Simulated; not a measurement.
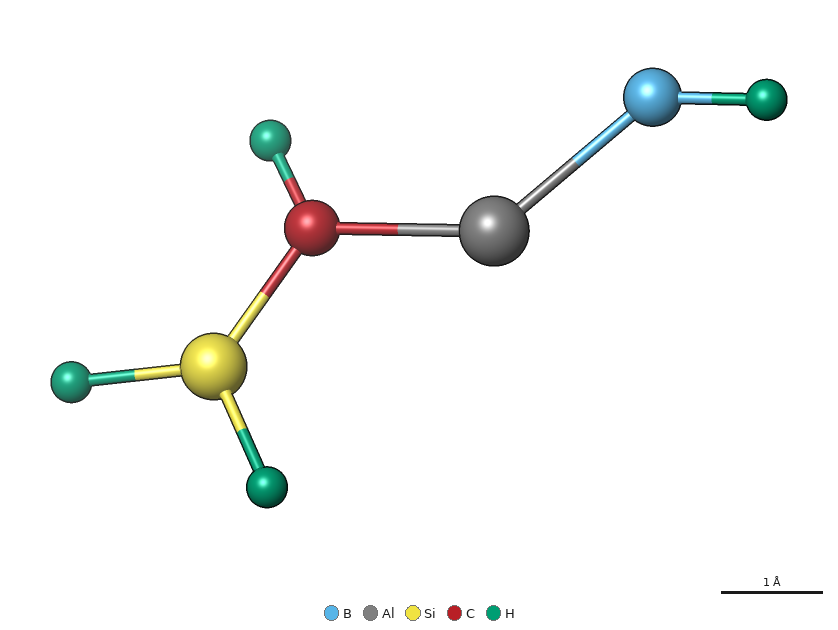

Computed geometry: PBE0-D4/def2-TZVP optimisation. No frequency run is at hand to confirm it as a minimum.

What does the picture show?

It has 8 atoms: 1 carbon, 4 hydrogen, 1 aluminium, 1 boron and 1 silicon (CH4AlBSi). This geometry has Cs symmetry. All atoms lie on one plane. Coordination: 1 B bent; 1 Al bent; 1 Si trigonal planar; 1 C trigonal planar.

Run time: the PBE0-D4/def2-TZVP run behind this (8 atoms in its input) needed 40 s of wall time on 2 threads of Arm Neoverse V1. The host was shared, and the program was a development build.
